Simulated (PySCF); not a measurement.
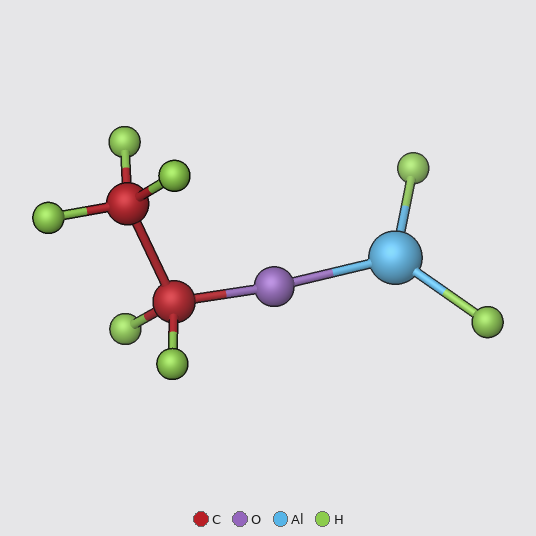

Rendered structure (ball-and-stick style).

The geometry was computed by an optimisation with PBE0-D3(BJ)/def2-SVP. No frequency run is at hand to confirm it as a minimum.

Give the formula.

Answer. C2H7AlO, 11 atoms: 2 carbon, 7 hydrogen, 1 aluminium and 1 oxygen.

Count the bonded pairs by element.

Answer. 5 C–H, 2 Al–H, 1 C–C, 1 C–O, 1 Al–O.

Write the SMILES.

Answer. CC[O][AlH2]

More results for the same structure follow; atom numbers are the same in all pictures, views and colours differ.

### Shape

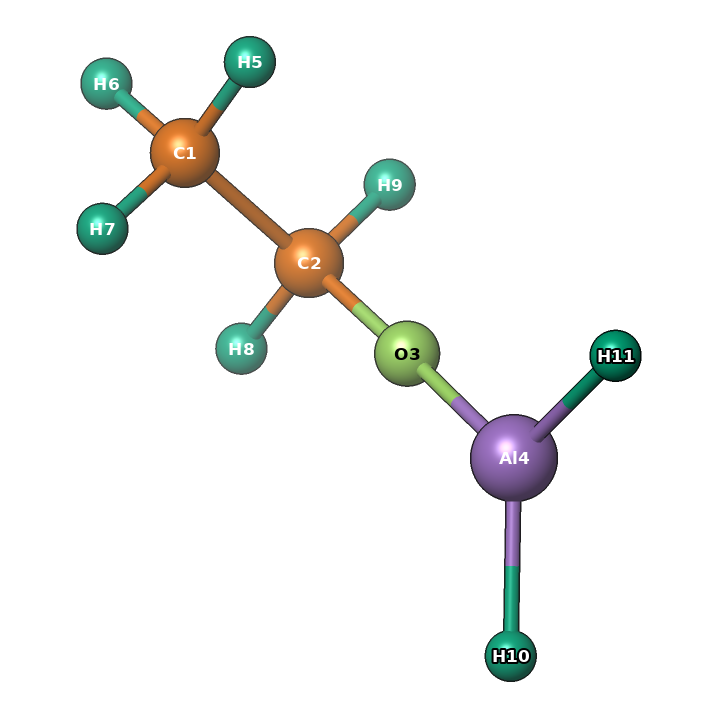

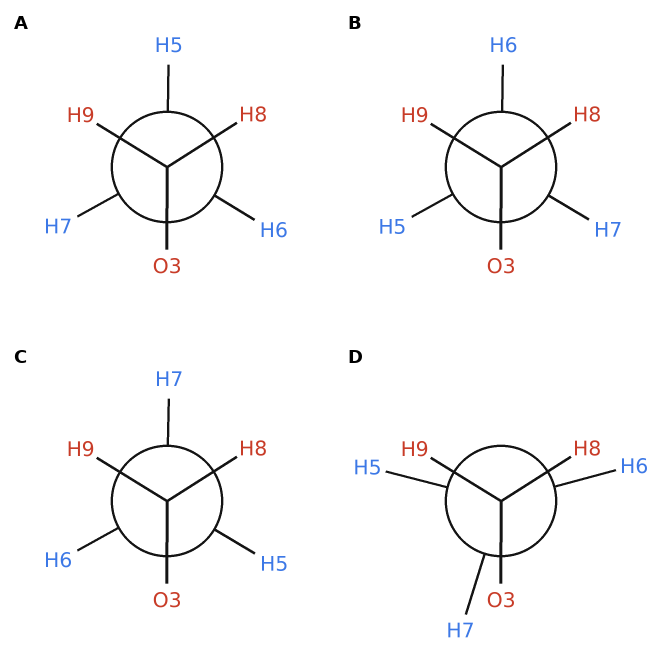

Distant atoms are faded towards the background colour. Bonds that would overlap in a projection are set slightly apart. No frequency run is at hand to confirm it as a minimum.

Which Newman projection shows the view along C2–C1, with C2 in front?

Answer. B. The torsion angle O3–C2–C1–H5 is 61°, synclinal (gauche).

### Dipole moment

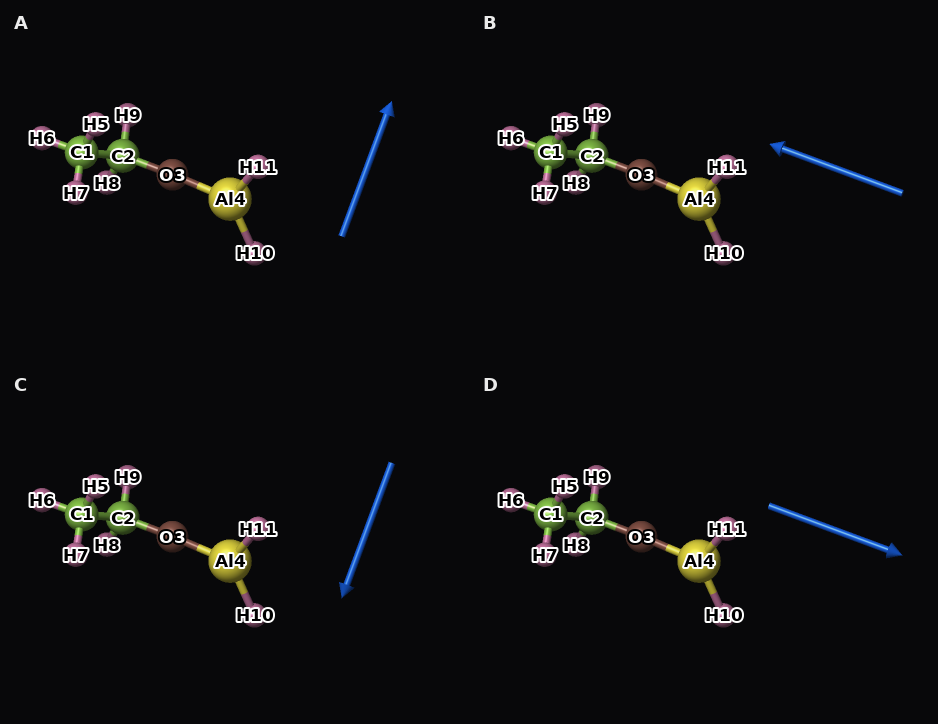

The same molecule four times, each with an arrow. No frequency run is at hand to confirm it as a minimum. Level of theory: PBE0/6-311+G(2d,p), gas phase (PySCF 2.14.0).

Which arrow points along the dipole moment, from the negative to the positive end?

Answer. B. The dipole moment is 0.91 D; it points from the side of H10 to the side of H6 (the outermost atoms at the two ends).

### Core levels

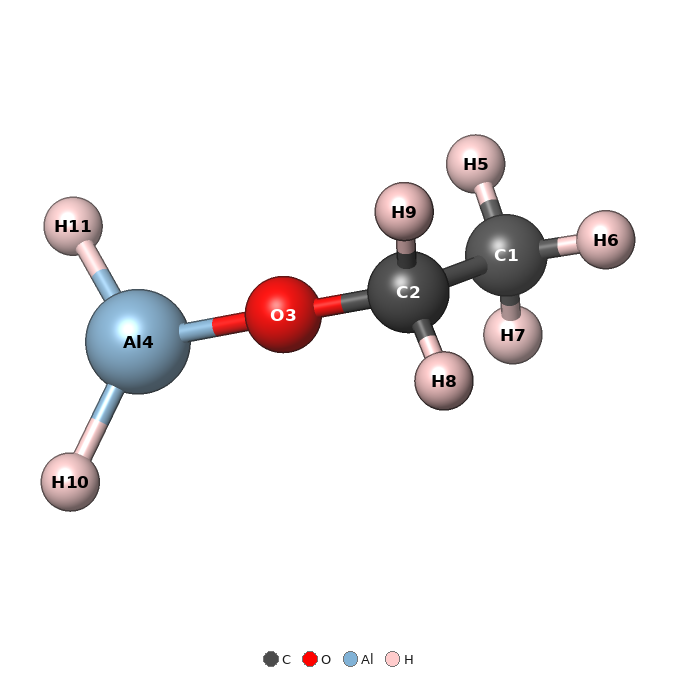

No frequency run is at hand to confirm it as a minimum. Level of theory: delta-SCF UKS HF, pcX-2 on the ionised atom, pcseg-1 elsewhere, spin-free X2C (PySCF 2.14.0).

Give the core-electron binding energies (to vacuum; p and d levels without spin–orbit splitting) of C1 1s, C2 1s, O3 1s, Al4 1s, Al4 2p.

| atom | level | binding energy (eV) |
| --- | --- | --- |
| C1 | 1s | 290.5 |
| C2 | 1s | 292.2 |
| O3 | 1s | 536.5 |
| Al4 | 1s | 1567.9 |
| Al4 | 2p | 80.2 |

### Charges

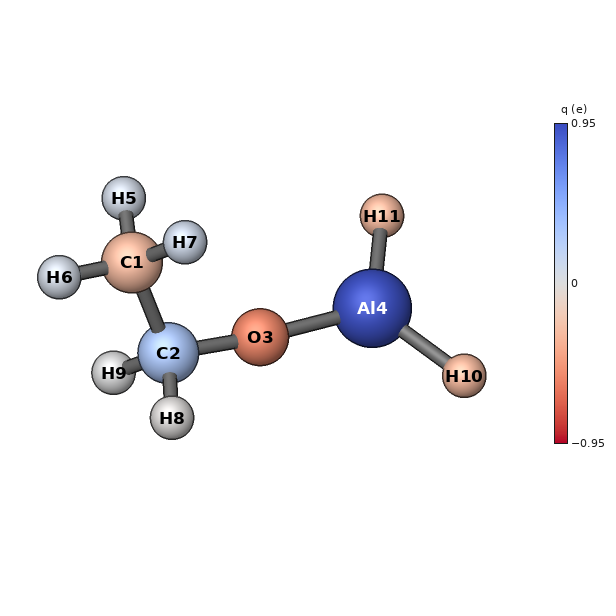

Atoms are coloured by their ESP-fitted charges. No frequency run is at hand to confirm it as a minimum. Properties computed with PBE0/cc-pVTZ, gas phase (PySCF 2.14.0).

Give the ESP-fitted charges atom by atom.

| atom | value (e) |
| --- | --- |
| C1 | −0.28 |
| C2 | 0.28 |
| O3 | −0.55 |
| Al4 | 0.92 |
| H5 | 0.07 |
| H6 | 0.07 |
| H7 | 0.09 |
| H8 | −0.01 |
| H9 | 0.01 |
| H10 | −0.30 |
| H11 | −0.29 |

Time and hardware: 4 timed runs behind this (inputs of 11 atoms) needed 16 to 28 s of wall time each, on one thread of Arm Neoverse N1. For example: PBE0/6-311+G(2d,p) NMR shielding, 17 s; PBE0-D3(BJ)/def2-SVP geometry optimisation, 19 s; PBE0/cc-pVTZ NMR shielding, 28 s. Each time covers all that its run computed. The hosts were shared with other jobs.
